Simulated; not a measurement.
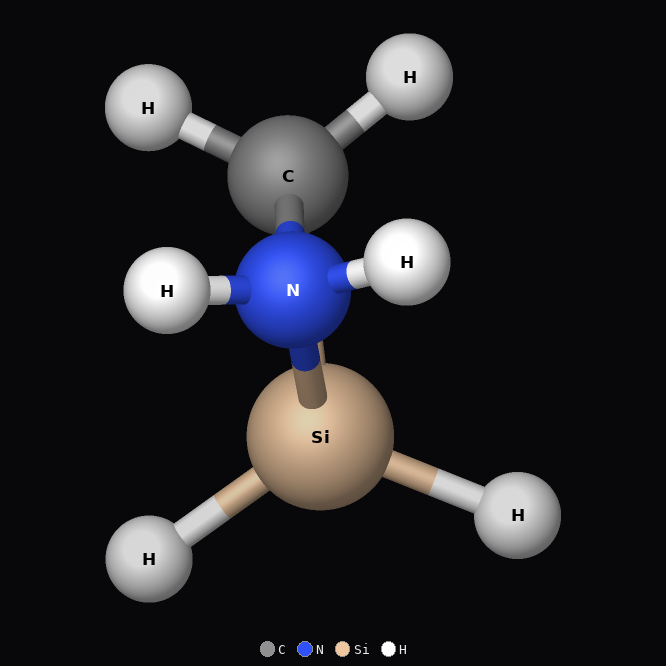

(Drawn from a calculation with the program.)

State: charge +1, singlet.

Identify the structure.

Formula CH₆NSi⁺. SMILES: `C1[NH2+][SiH2]1`. Independent rings (smallest set): 1 of 3 members. Among its groups: Si–H bond, Si–N bond. The point group is Cs.

Timing: the PBE0-D4/def2-TZVP relaxation behind this (9 atoms in its input) took 7.5 s of wall time on 2 threads of AMD EPYC 9R45. The host was shared, so the time is rough. The program was a development build.
